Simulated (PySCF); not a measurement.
```xyz
11
charge 0, multiplicity 1
C    -0.4701    1.1483    0.5098
Si    0.9312    0.2139   -0.3354
Si    3.0060    1.2458    0.0136
Cl    4.4466    0.1255   -0.9899
H    -0.5572    2.1706    0.1115
H    -0.3056    1.2140    1.5960
H    -1.4284    0.6338    0.3402
H     1.0343   -1.1830    0.1913
H     0.7044    0.1406   -1.8125
H     3.3766    1.2914    1.4604
H     3.0487    2.6403   -0.5208
```

What structure does this define?

Formula CH7ClSi2. Its SMILES string is `C[SiH2][SiH2]Cl`. It has no ring. Among its groups: Si–H bond. Coordination: 1 C tetrahedral; 2 Si tetrahedral.

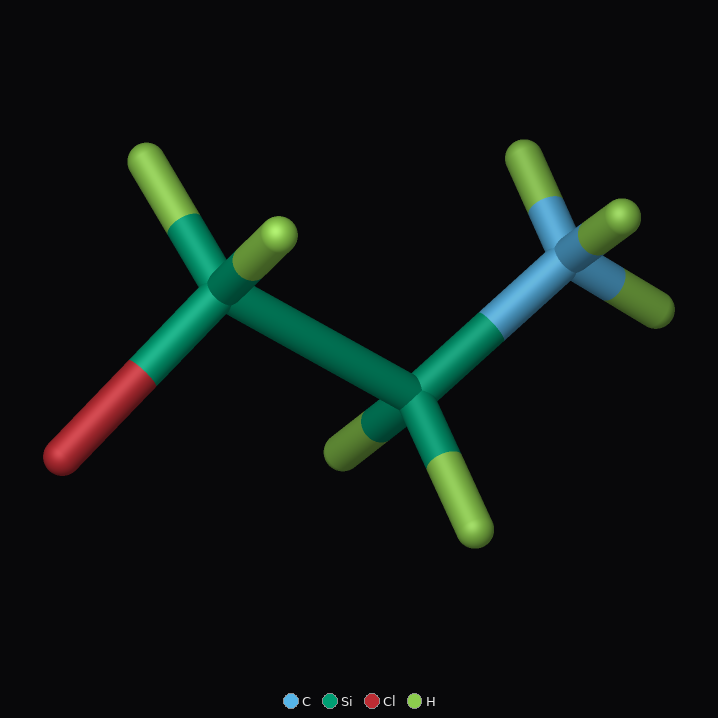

The picture comes from a calculation with PySCF.

Run time: the PySCF run behind this (11 atoms in its input) took 27 s on one thread of Arm Neoverse V1, with a peak memory of 0.48 GiB. The host was shared with other jobs.
